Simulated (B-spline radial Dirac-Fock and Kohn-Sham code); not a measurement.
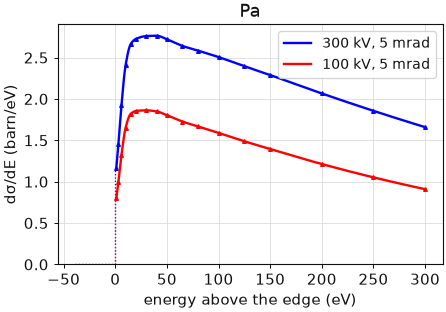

Fig. 1. Energy-differential cross section of an inner-shell edge in electron energy loss, for the beam voltage and collection angle in the key. The figure is for neutral Pa, N4 (4d3/2) edge at 743.0 eV. The calculation used the first Born approximation on oscillator strengths in a Dirac–Hartree–Slater potential with a Latter tail, continuum alone (no white lines or fine structure) (a B-spline radial atomic code).

Describe what the figure shows.

The spectrum shows a delayed maximum about 40 eV above the edge: 1.2 b/eV just above threshold, 2.8 b/eV at most and 1.7 b/eV 300 eV higher, for 300 kV, 5 mrad. Integrated over the first 100 eV that is 257 b. For 100 kV, 5 mrad the peak is 1.9 b/eV.
